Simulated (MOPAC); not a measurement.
**Energy and gradient calculation of C₂H₇FSi₂**

C₂H₇FSi₂, SMILES FC1C[SiH]1[SiH3], computed with AM1, closed shell (MOPAC 23.2.5).

The geometry: force field.

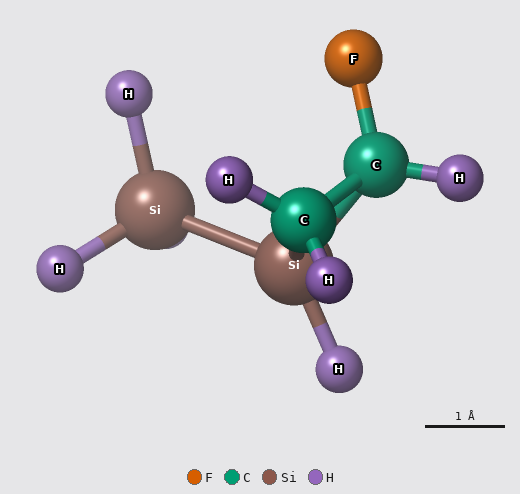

Figure 1. The structure (ball-and-stick view, seen at a tilt).

The input (calc.mop)
```
AM1 DISP GRADIENTS BONDS 1SCF AUX(PRECISION=6) THREADS=1
gradient of C2H7FSi2

F -1.855400 1 -0.335400 1 1.190900 1
C -1.573700 1 0.352400 1 0.000300 1
C -0.604400 1 1.452100 1 0.091100 1
Si 0.050500 1 -0.074300 1 -0.841200 1
Si 1.495800 1 -1.332600 1 0.250300 1
H -2.461900 1 0.521700 1 -0.591800 1
H -0.675000 1 2.330200 1 -0.508200 1
H -0.048600 1 1.626500 1 1.051600 1
H 0.126500 1 0.266700 1 -2.238100 1
H 1.111400 1 -1.580600 1 1.704700 1
H 2.808300 1 -0.646300 1 0.304100 1
H 1.703700 1 -2.635500 1 -0.379700 1
```

Machine: 1 thread of Arm Neoverse N1, 98 GiB of memory available, shared host.

Launched with:
```bash
mopac calc.mop
```

The program's output
```
MOPAC v23.2.5
AM1 CALCULATION RESULTS

 *  AM1        - The AM1 Hamiltonian to be used
 *  1SCF       - DO 1 SCF AND THEN STOP
 *  THREADS=1  - MULTI-THREADING NOT USED
 *  AUX        - OUTPUT AUXILIARY INFORMATION
 *  GRADIENTS  - ALL GRADIENTS TO BE PRINTED
 *  DISP       - PRINT DISPERSION AND HYDROGEN BOND ENERGIES
 *  BONDS      - FINAL BOND-ORDER MATRIX TO BE PRINTED
AM1 DISP GRADIENTS BONDS 1SCF AUX(PRECISION=6) THREADS=1
 gradient of C2H7FSi2

   ATOM   CHEMICAL          X               Y               Z
  NUMBER   SYMBOL      (ANGSTROMS)     (ANGSTROMS)     (ANGSTROMS)

     1       F         -1.85540000  *  -0.33540000  *   1.19090000  *
     2       C         -1.57370000  *   0.35240000  *   0.00030000  *
     3       C         -0.60440000  *   1.45210000  *   0.09110000  *
     4      Si          0.05050000  *  -0.07430000  *  -0.84120000  *
     5      Si          1.49580000  *  -1.33260000  *   0.25030000  *
     6       H         -2.46190000  *   0.52170000  *  -0.59180000  *
     7       H         -0.67500000  *   2.33020000  *  -0.50820000  *
     8       H         -0.04860000  *   1.62650000  *   1.05160000  *
     9       H          0.12650000  *   0.26670000  *  -2.23810000  *
    10       H          1.11140000  *  -1.58060000  *   1.70470000  *
    11       H          2.80830000  *  -0.64630000  *   0.30410000  *
    12       H          1.70370000  *  -2.63550000  *  -0.37970000  *

          CARTESIAN COORDINATES

    NO.       ATOM           X           Y           Z

     1         F         -1.8554     -0.3354      1.1909
     2         C         -1.5737      0.3524      0.0003
     3         C         -0.6044      1.4521      0.0911
     4        Si          0.0505     -0.0743     -0.8412
     5        Si          1.4958     -1.3326      0.2503
     6         H         -2.4619      0.5217     -0.5918
     7         H         -0.6750      2.3302     -0.5082
     8         H         -0.0486      1.6265      1.0516
     9         H          0.1265      0.2667     -2.2381
    10         H          1.1114     -1.5806      1.7047
    11         H          2.8083     -0.6463      0.3041
    12         H          1.7037     -2.6355     -0.3797

           Empirical Formula: C2 H7 F Si2  =    12 atoms

      MOLECULAR POINT GROUP   :   C1

      RHF CALCULATION, NO. OF DOUBLY OCCUPIED LEVELS = 15

 -------------------------------------------------------------------------------
 AM1 DISP GRADIENTS BONDS 1SCF AUX(PRECISION=6) THREADS=1
 gradient of C2H7FSi2

     1SCF WAS SPECIFIED, SO BFGS WAS NOT USED
     SCF FIELD WAS ACHIEVED

                              AM1 CALCULATION

          FINAL HEAT OF FORMATION =         -3.30604 KCAL/MOL =     -13.83246 KJ/MOL

          TOTAL ENERGY            =     -23122.81374 KCAL/MOL = ELECTRONIC ENERGY + CORE-CORE REPULSION
          ENERGY OF ATOMS         =      23119.50770 KCAL/MOL
                              SUM =         -3.30604 KCAL/MOL
          DISPERSION ENERGY       =          0.00000 KCAL/MOL
                              SUM =         -3.30604 KCAL/MOL = FINAL HEAT OF FORMATION

          TOTAL ENERGY            =      -1002.70011 EV
          ELECTRONIC ENERGY       =      -3072.29135 EV
          CORE-CORE REPULSION     =       2069.59124 EV
          COSMO AREA              =        146.04 SQUARE ANGSTROMS
          COSMO VOLUME            =        146.04 CUBIC ANGSTROMS

          GRADIENT NORM           =        127.09993          =       36.69059 PER ATOM
          IONIZATION POTENTIAL    =          9.712329 EV
          HOMO LUMO ENERGIES (EV) =         -9.712 -0.870
          NO. OF FILLED LEVELS    =         15
          MOLECULAR WEIGHT        =        106.2467         POINT GROUP:  C1

          MOLECULAR DIMENSIONS (Angstroms)

            Atom       Atom       Distance
            H    12    H     7     5.50753
            H     6    H    11     4.32644
            H    10    H     9     3.80567

          SCF CALCULATIONS        =          1

          WALL-CLOCK TIME         =      0.012 SECONDS
          COMPUTATION TIME        =      0.014 SECONDS

          LARGEST ATOMIC GRADIENTS

          Atom     Label                     Cartesian Gradients           Cartesian Coordinates       |Gradient|
                                           X          Y          Z        X          Y          Z

             5      Si                 -36.343     28.399    -36.402    1.49580   -1.33260    0.25030     58.757
             2       C                   6.372     33.104    -47.071   -1.57370    0.35240    0.00030     57.898
             3       C                 -49.524     18.363    -21.124   -0.60440    1.45210    0.09110     56.886
             1       F                  -1.029    -26.304     38.677   -1.85540   -0.33540    1.19090     46.785
             4      Si                  23.519    -25.896      7.522    0.05050   -0.07430   -0.84120     35.782
             7       H                  15.017    -27.238     11.010   -0.67500    2.33020   -0.50820     32.995
             6       H                  21.626     -1.767      7.891   -2.46190    0.52170   -0.59180     23.089
            10       H                  -2.477     -3.979     20.203    1.11140   -1.58060    1.70470     20.740
             8       H                  18.998     -3.747      4.834   -0.04860    1.62650    1.05160     19.958
             9       H                  -0.962      5.099     11.626    0.12650    0.26670   -2.23810     12.732

       FINAL  POINT  AND  DERIVATIVES

   PARAMETER     ATOM    TYPE            VALUE        GRADIENT
      1          1  F    CARTESIAN X    -1.855400     -1.029126  KCAL/ANGSTROM
      2          1  F    CARTESIAN Y    -0.335400    -26.304242  KCAL/ANGSTROM
      3          1  F    CARTESIAN Z     1.190900     38.676699  KCAL/ANGSTROM
      4          2  C    CARTESIAN X    -1.573700      6.372057  KCAL/ANGSTROM
      5          2  C    CARTESIAN Y     0.352400     33.103679  KCAL/ANGSTROM
      6          2  C    CARTESIAN Z     0.000300    -47.071057  KCAL/ANGSTROM
      7          3  C    CARTESIAN X    -0.604400    -49.523559  KCAL/ANGSTROM
      8          3  C    CARTESIAN Y     1.452100     18.363327  KCAL/ANGSTROM
      9          3  C    CARTESIAN Z     0.091100    -21.123971  KCAL/ANGSTROM
     10          4 Si    CARTESIAN X     0.050500     23.519065  KCAL/ANGSTROM
     11          4 Si    CARTESIAN Y    -0.074300    -25.895889  KCAL/ANGSTROM
     12          4 Si    CARTESIAN Z    -0.841200      7.521849  KCAL/ANGSTROM
     13          5 Si    CARTESIAN X     1.495800    -36.343164  KCAL/ANGSTROM
     14          5 Si    CARTESIAN Y    -1.332600     28.398858  KCAL/ANGSTROM
     15          5 Si    CARTESIAN Z     0.250300    -36.401714  KCAL/ANGSTROM
     16          6  H    CARTESIAN X    -2.461900     21.626428  KCAL/ANGSTROM
     17          6  H    CARTESIAN Y     0.521700     -1.767252  KCAL/ANGSTROM
     18          6  H    CARTESIAN Z    -0.591800      7.890745  KCAL/ANGSTROM
     19          7  H    CARTESIAN X    -0.675000     15.017207  KCAL/ANGSTROM
     20          7  H    CARTESIAN Y     2.330200    -27.238394  KCAL/ANGSTROM
     21          7  H    CARTESIAN Z    -0.508200     11.010432  KCAL/ANGSTROM
     22          8  H    CARTESIAN X    -0.048600     18.997552  KCAL/ANGSTROM
     23          8  H    CARTESIAN Y     1.626500     -3.747157  KCAL/ANGSTROM
     24          8  H    CARTESIAN Z     1.051600      4.833642  KCAL/ANGSTROM
     25          9  H    CARTESIAN X     0.126500     -0.962054  KCAL/ANGSTROM
     26          9  H    CARTESIAN Y     0.266700      5.099169  KCAL/ANGSTROM
     27          9  H    CARTESIAN Z    -2.238100     11.626009  KCAL/ANGSTROM
     28         10  H    CARTESIAN X     1.111400     -2.476770  KCAL/ANGSTROM
     29         10  H    CARTESIAN Y    -1.580600     -3.979237  KCAL/ANGSTROM
     30         10  H    CARTESIAN Z     1.704700     20.203108  KCAL/ANGSTROM
     31         11  H    CARTESIAN X     2.808300      4.478885  KCAL/ANGSTROM
     32         11  H    CARTESIAN Y    -0.646300      1.611283  KCAL/ANGSTROM
     33         11  H    CARTESIAN Z     0.304100      1.324878  KCAL/ANGSTROM
     34         12  H    CARTESIAN X     1.703700      0.323479  KCAL/ANGSTROM
     35         12  H    CARTESIAN Y    -2.635500      2.355854  KCAL/ANGSTROM
     36         12  H    CARTESIAN Z    -0.379700      1.509378  KCAL/ANGSTROM

   ATOM   CHEMICAL          X               Y               Z
  NUMBER   SYMBOL      (ANGSTROMS)     (ANGSTROMS)     (ANGSTROMS)

     1       F         -1.85540000  *  -0.33540000  *   1.19090000  *
     2       C         -1.57370000  *   0.35240000  *   0.00030000  *
     3       C         -0.60440000  *   1.45210000  *   0.09110000  *
     4      Si          0.05050000  *  -0.07430000  *  -0.84120000  *
     5      Si          1.49580000  *  -1.33260000  *   0.25030000  *
     6       H         -2.46190000  *   0.52170000  *  -0.59180000  *
     7       H         -0.67500000  *   2.33020000  *  -0.50820000  *
     8       H         -0.04860000  *   1.62650000  *   1.05160000  *
     9       H          0.12650000  *   0.26670000  *  -2.23810000  *
    10       H          1.11140000  *  -1.58060000  *   1.70470000  *
    11       H          2.80830000  *  -0.64630000  *   0.30410000  *
    12       H          1.70370000  *  -2.63550000  *  -0.37970000  *

                             CARTESIAN COORDINATES

   1    F       -1.855400000    -0.335400000     1.190900000
   2    C       -1.573700000     0.352400000     0.000300000
   3    C       -0.604400000     1.452100000     0.091100000
   4   Si        0.050500000    -0.074300000    -0.841200000
   5   Si        1.495800000    -1.332600000     0.250300000
   6    H       -2.461900000     0.521700000    -0.591800000
   7    H       -0.675000000     2.330200000    -0.508200000
   8    H       -0.048600000     1.626500000     1.051600000
   9    H        0.126500000     0.266700000    -2.238100000
  10    H        1.111400000    -1.580600000     1.704700000
  11    H        2.808300000    -0.646300000     0.304100000
  12    H        1.703700000    -2.635500000    -0.379700000

           Empirical Formula: C2 H7 F Si2  =    12 atoms

      MOLECULAR POINT GROUP   :   C1

                  EIGENVALUES
 -48.56565 -33.37298 -23.14893 -17.73677 -16.94298 -16.01554 -15.75591 -14.31718
 -13.96180 -12.83531 -12.59808 -12.27015 -11.54228 -11.23380  -9.71233  -0.86965
  -0.10990   0.63894   1.26816   1.35256   1.73663   2.05144   3.29119   3.70331
   3.95949   4.63849   4.77363

              NET ATOMIC CHARGES AND DIPOLE CONTRIBUTIONS

  ATOM NO.   TYPE          CHARGE      No. of ELECS.   s-Pop       p-Pop
    1          F          -0.142600        7.1426     1.92871     5.21389
    2          C          -0.123427        4.1234     1.23232     2.89111
    3          C          -0.379658        4.3797     1.24497     3.13469
    4         Si           0.303278        3.6967     0.86491     2.83182
    5         Si           0.338564        3.6614     0.88790     2.77354
    6          H           0.131437        0.8686     0.86856
    7          H           0.134213        0.8658     0.86579
    8          H           0.133348        0.8667     0.86665
    9          H          -0.099797        1.0998     1.09980
   10          H          -0.083715        1.0837     1.08371
   11          H          -0.105244        1.1052     1.10524
   12          H          -0.106398        1.1064     1.10640
 DIPOLE           X         Y         Z       TOTAL
 POINT-CHG.     0.994     0.152    -1.400     1.724
 HYBRID        -0.529     0.656     0.336     0.907
 SUM            0.465     0.808    -1.064     1.415

          ATOMIC ORBITAL ELECTRON POPULATIONS

     Atom    s        px        py        pz
    1  F   1.92871   1.94716   1.79705   1.46968
    2  C   1.23232   1.01462   0.97827   0.89822
    3  C   1.24497   1.04949   1.00151   1.08369
    4 Si   0.86491   0.94294   0.99961   0.88926
    5 Si   0.88790   0.92593   0.92034   0.92727
    6  H   0.86856
    7  H   0.86579
    8  H   0.86665
    9  H   1.09980
   10  H   1.08371
   11  H   1.10524
   12  H   1.10640

          BONDING CONTRIBUTION OF EACH M.O.

  0.5383  1.6469  1.5968  1.5510  1.6157  1.2354  1.5965  1.7578  1.4988  1.3770
  1.9106  1.8468  1.7927  1.8875  1.7605 -2.0010 -2.2099 -1.7509 -1.9728 -1.9847
 -1.9459 -1.9451 -2.0646 -1.9211 -1.9509 -1.9601 -1.9052

            (VALENCIES)   BOND ORDERS

     1  F     (1.070)     2  C 0.983     4 Si 0.033     3  C 0.026     6  H 0.016

     2  C     (3.865)     3  C 1.025     1  F 0.983     6  H 0.941     4 Si 0.899

     3  C     (3.920)     2  C 1.025     8  H 0.960     7  H 0.957     4 Si 0.939     1  F 0.026

     4 Si     (3.882)     5 Si 1.004     9  H 0.979     3  C 0.939     2  C 0.899     1  F 0.033     6  H 0.014

     5 Si     (3.967)     4 Si 1.004    10  H 0.988    12  H 0.984    11  H 0.982

     6  H     (0.983)     2  C 0.941     1  F 0.016     4 Si 0.014

     7  H     (0.982)     3  C 0.957

     8  H     (0.982)     3  C 0.960

     9  H     (0.990)     4 Si 0.979

    10  H     (0.993)     5 Si 0.988

    11  H     (0.989)     5 Si 0.982

    12  H     (0.989)     5 Si 0.984

 *                    *
 * JOB ENDED NORMALLY *
 *                    *

 TOTAL JOB TIME:             0.02 SECONDS

 == MOPAC DONE ==
```

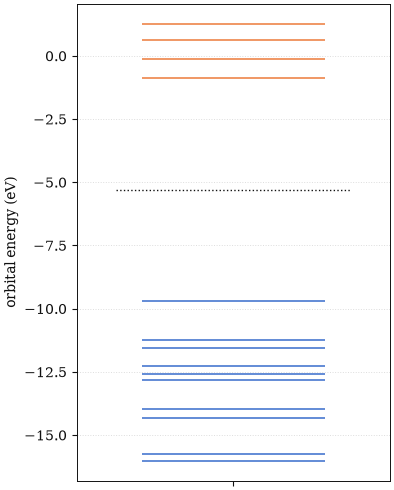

Figure 2. Orbital energies near the frontier; the dotted line parts filled from empty levels, and levels within 0.02 eV of each other stand side by side. Highest filled −9.71 eV, lowest empty −0.87 eV, 8.84 eV apart.

Results in brief

| quantity | value |
| --- | --- |
| outcome | converged |
| total energy | −36.848549 hartree |
| dispersion energy | 0.000000 hartree |
| heat of formation | −3.31 kcal/mol |
| basis functions | 27 |
| largest force | 2.548 eV/Å |
| HOMO | −9.71 eV |
| LUMO | −0.87 eV |
| dipole moment | 1.41 D |
| peak memory | 0.12 GiB |

Remarks

MOPAC's energies along a path are heats of formation.
